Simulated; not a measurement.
# AlH5N2: what the fields show

The calculation's input:

```
crystal:
  periodic: [false, false, false]
  atoms:
    - { symbol: "N", position_ang: [-0.7554, 0.5054, -1.2975] }
    - { symbol: Al, position_ang: [0.1521, 0.4511, 0.3392] }
    - { symbol: "N", position_ang: [0.6553, -1.2421, 1.0228] }
    - { symbol: H, position_ang: [-1.6346, 0.0609, -1.1652] }
    - { symbol: H, position_ang: [-1.0312, 1.5497, -1.4848] }
    - { symbol: H, position_ang: [0.5117, 1.8072, 1.1349] }
    - { symbol: H, position_ang: [0.00037, 1.05062, 1.74957] }
    - { symbol: H, position_ang: [1.7707, -1.2293, 1.0539] }
magnetization:
  spin_polarized: true
basis:
  gaussian: { orbitals: def2-SVP }
hamiltonian:
  xc: b3lyp
  dispersion: d4
relax:
  f_tol: 0.02
  max_steps: 50
output:
  orbitals: {}
```

Launched as:

```sh
dft run input.yaml --threads 2 --pin off --max-ram 3072MiB --backend cpu --events-out ev --progress --plain --runs-dir out
```

The fields are those of the relaxed geometry.

At this geometry the atoms fall into two loosely joined parts.

Theory: UKS B3LYP-D4/def2-SVP.

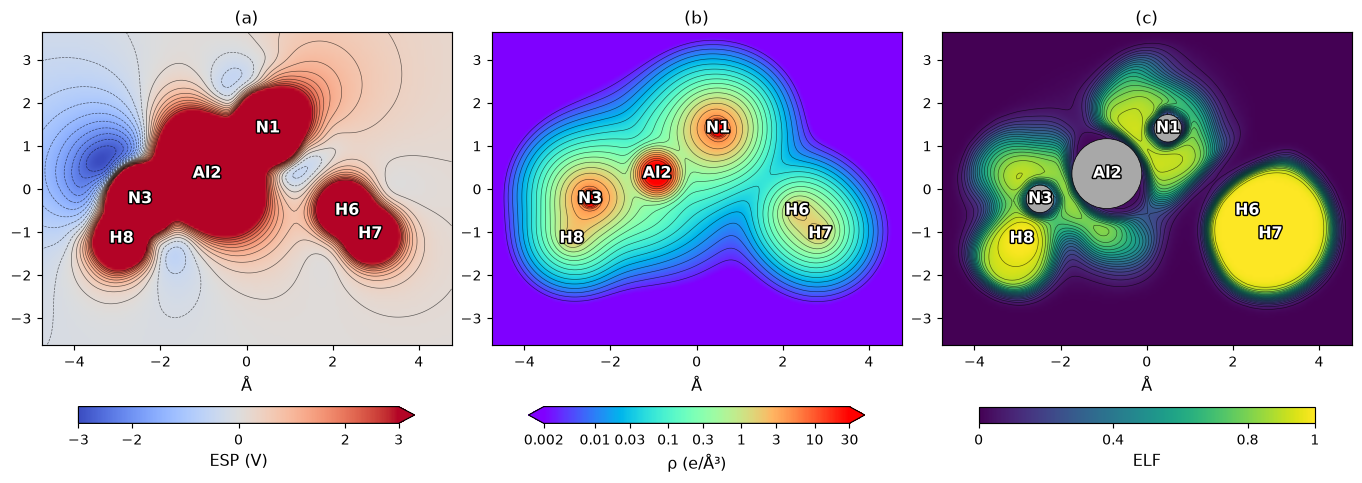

Figure 1. (a) electrostatic potential; (b) electron density; (c) electron localisation function on the plane of atoms N1, Al2 and N3. Grey discs cover the atomic cores in the ELF map.

Interpret the plot.

- The section cuts through N, Al and H sites.
- Al–N (1.66 Å): the density is about 0.94 e/Å³ at the midpoint; the ELF peaks at about 0.85 in the valence shell of N, 0.6 Å from its nucleus, and is about 0.40 at the midpoint.
- H–H (0.76 Å): ρ at the midpoint is about 1.7 e/Å³; the ELF peaks at about 1 between the atoms.
- Al–N (1.77 Å): ρ is about 0.83 e/Å³ halfway; the ELF peaks at about 0.90 in the valence shell of N, 0.7 Å from its nucleus, and is about 0.60 at the midpoint.
- N–H (1.01 Å): the density is about 2.7 e/Å³ at the midpoint; the ELF climbs to about 1 towards the hydrogen, as it does in any bond to H; an ordinary covalent bond to hydrogen.
- The ELF also peaks beside N3, away from the bonds: lone-pair regions.
- In this plane, outside the dense part of the molecule, the potential is most negative (−3.0 V) near N3.

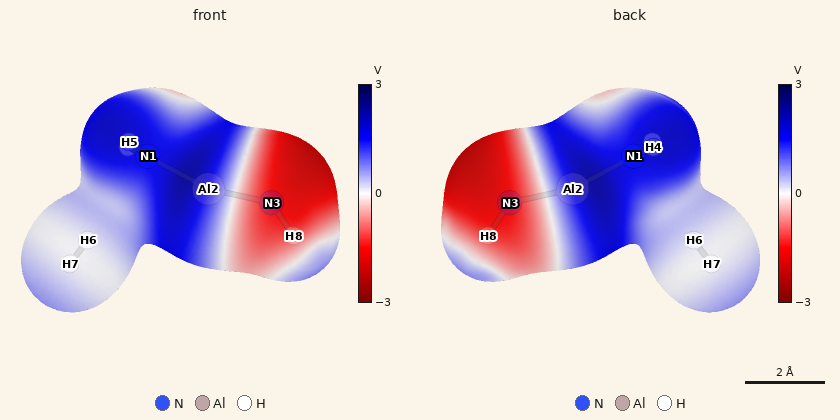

Figure 2. The electrostatic potential painted on the density surface at 0.002 e/bohr³, seen from the front and from behind; the colour scale runs from red (negative) to blue (positive).

Where is the surface potential most negative and most positive?

The most negative region (about −2.2 V) lies over N3, the most positive (about +2.2 V) over Al2. N3 is a likely acceptor of a hydrogen bond.

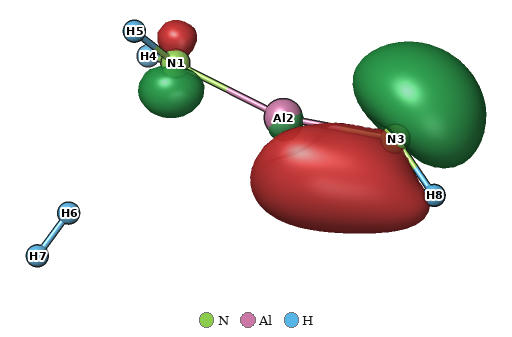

Figure 3. The HOMO−1 at ±0.15 Å⁻³ᐟ² (green and red are the two phases), seen at a tilt.

What is the character of this orbital?

It lies mainly on N3 (about 70 %) and Al2 (about 20 %). Its energy is −6.02 eV.

Cost: the B3LYP-D4/def2-SVP relaxation behind this (8 atoms in its input) took 89 s on 2 threads of AMD EPYC 7R43 (Zen 3), with a peak memory of 0.19 GiB. The host was shared, and the program was a development build.
